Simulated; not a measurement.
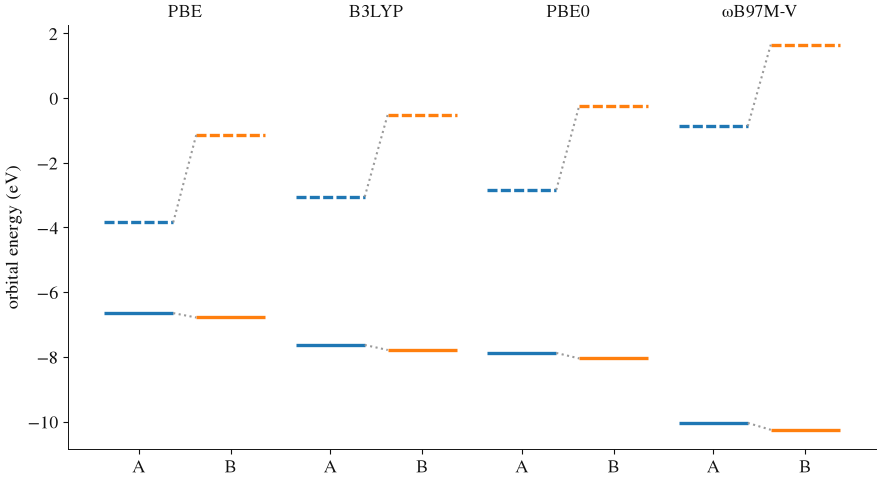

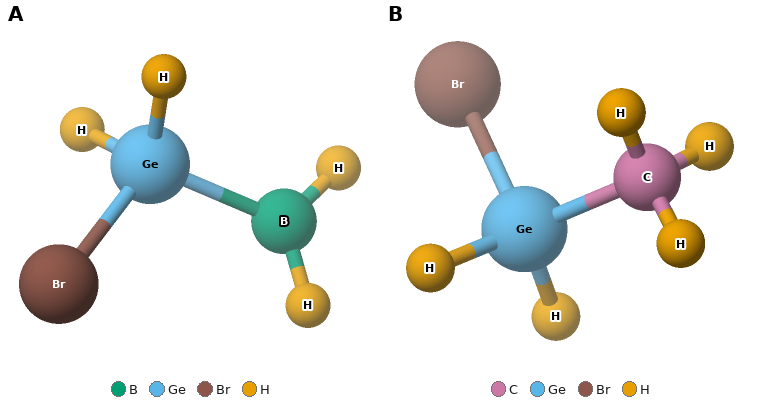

One change: A, BGeH₄Br (SMILES [BH2][GeH2][Br]), becomes B, CH₅BrGe (SMILES [CH3][GeH2][Br]). BH₂ on Ge is replaced by CH₃. HOMO (solid) and LUMO (dashed) computed in def2-TZVPP at PBE0-D4/def2-TZVP geometries, both minima by their frequencies, gas phase. Empty levels above zero depend strongly on the basis.

### What does the change do to HOMO and LUMO?

PBE: the HOMO falls by 0.14 eV, the LUMO rises by 2.70 eV, and the separation goes from 2.80 to 5.64 eV. B3LYP: the HOMO falls by 0.16 eV, the LUMO rises by 2.54 eV, and the separation goes from 4.58 to 7.28 eV. PBE0: the HOMO falls by 0.17 eV, the LUMO rises by 2.60 eV, and the separation goes from 5.04 to 7.81 eV. ωB97M-V: the HOMO falls by 0.21 eV, the LUMO rises by 2.52 eV, and the separation goes from 9.17 to 11.90 eV.

### Do the functionals agree on the effect?

They agree on the direction for both levels; the HOMO shift lies between −0.21 and −0.14 eV and the LUMO shift between 2.52 and 2.70 eV, while the separations themselves differ by up to 6.4 eV between functionals.
